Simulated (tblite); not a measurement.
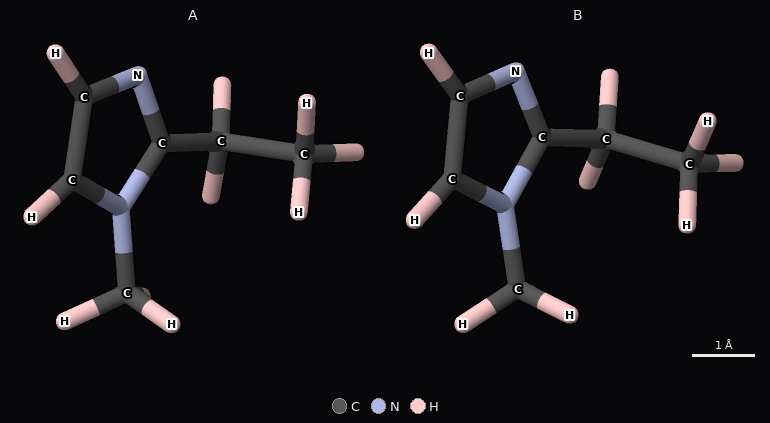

Two geometries of C₆H₁₀N₂, drawn at one scale. One is the start of a relaxation, the other its converged end. The picture is a stick view, seen at a tilt.

These are results of GFN2-xTB geometry optimisation, gas phase in tblite, not measurements. 

Which of the two is the end point?

Structure B is the relaxed one. After 76 geometry steps the energy has fallen by 39.1 kJ/mol. The atom that moves furthest after the best rigid fit is an H atom (0.40 Å). By element the largest moves are H 0.40 Å, C 0.17 Å, N 0.14 Å. Near-neighbour distances that change, for instance: C–N 1.359 → 1.309 Å, C–H 1.126 → 1.094 Å, C–N 1.460 → 1.435 Å, C–H 1.095 → 1.071 Å. Bond angles that change, for instance: C–C–H 115.6° → 107.4°, C–C–C 104.1° → 111.7°, C–C–H 103.0° → 109.8°.

Cost: the GFN2-xTB geometry optimisation behind this (18 atoms in its input) took 0.33 s (wall time) on one thread of Intel Xeon 6975P-C, with a peak memory of 0.18 GiB. The host was shared with other jobs.
